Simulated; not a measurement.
# C monolayer: optical mode 2 E2g single part against strain, fitted and tested on a withheld row

System: C monolayer, 2 C in the cell. From the study “C monolayer: modes against uniaxial strain along a, the zigzag direction, with the width clamped”.

Method: DFT PBEsol, scalar-relativistic, plane waves, PAW; PAW set soft_1. Settings shared by all rows: cutoff 420 eV. The width is clamped, so the contraction across the strain that a free sheet shows is left out. These are harmonic frequencies at zero temperature: anharmonic shifts, linewidths and thermal expansion are left out. The starting cell was built on a prototype and not taken from a measurement. The PAW files were made for PBE; the program adapts parts of them to the functional of the run, but their partial waves stay those of PBE, an approximation that was not tested in this session. Only the zone centre was solved, so an instability at another wavevector cannot show here.

Optical modes are counted from below at rest and tracked from member to member by their patterns, and modes that stay within 0.3 cm⁻¹ of each other stand once; the cell is clamped and the atoms are relaxed.

Computed values, one withheld:

| strain (%) | optical mode 2 E2g single part (cm⁻¹) |
| --- | --- |
| -3 | 1669.9 |
| -2 | 1631.2 |
| -1 | ? |
| 0 | 1553.6 |
| 1 | 1518.0 |
| 2 | 1484.5 |
| 3 | 1451.3 |
| 4 | 1421.0 |
| 5 | 1388.1 |

**Question.** Fit the rows given and predict the optical mode 2 E2g single part at strain = -1 %.

**Law.** A mode that keeps its pattern shifts smoothly with strain, linearly at first; a cubic holds the slope and its change. In symbols, ω = c0 + c1 x + c2 x² + c3 x³, x in %, with optical mode 2 E2g single part in cm⁻¹.

**Fit.** Least squares on 8 rows gives c0 = 1554.04, c1 = -36.243, c2 = 0.78258 and c3 = -0.029071.

| strain (%) | computed | fit | computed − fit |
| --- | --- | --- | --- |
| -3 | 1669.9 | 1670.60 | -0.70 |
| -2 | 1631.2 | 1629.89 | 1.31 |
| 0 | 1553.6 | 1554.04 | -0.44 |
| 1 | 1518.0 | 1518.55 | -0.55 |
| 2 | 1484.5 | 1484.45 | 0.05 |
| 3 | 1451.3 | 1451.57 | -0.27 |
| 4 | 1421.0 | 1419.73 | 1.27 |
| 5 | 1388.1 | 1388.76 | -0.66 |

At zero strain the mode shifts by -36.2 cm⁻¹, or -2.33 %, for each percent of strain.

**Prediction.** At strain = -1 % the law predicts 1591.09 cm⁻¹. The computed value is 1591.5 cm⁻¹, 0.41 above the prediction (under 0.1 % of it). The row lies between fitted rows, so this is an interpolation. The miss is smaller than the rms residual of the fit, 0.78.

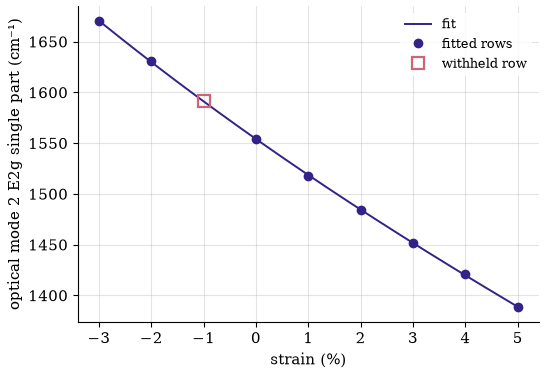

The rows, the fitted law and the withheld row.

Wall times in the study that this comes from, which may hold more runs than are used here (PBEsol, C, 2 atoms, cutoff 420 eV), all on 4 threads of Arm Neoverse V1, shared host:

| run | k-mesh | runs | wall time |
| --- | --- | --- | --- |
| cell relaxation | 21×21×1 | 1 | 5.5 s |
| cell relaxation | 24×24×1 | 1 | 5.1 s |
| DFPT phonons | 24×24×1 | 9 | 13 to 17 s each |
| relaxation of atoms | 24×24×1 | 8 | 12 to 17 s each |

[Hosts, paths, dates, database ids (printed as entryN), source tags and the programs' standing remarks are cut or masked in the printed files.]
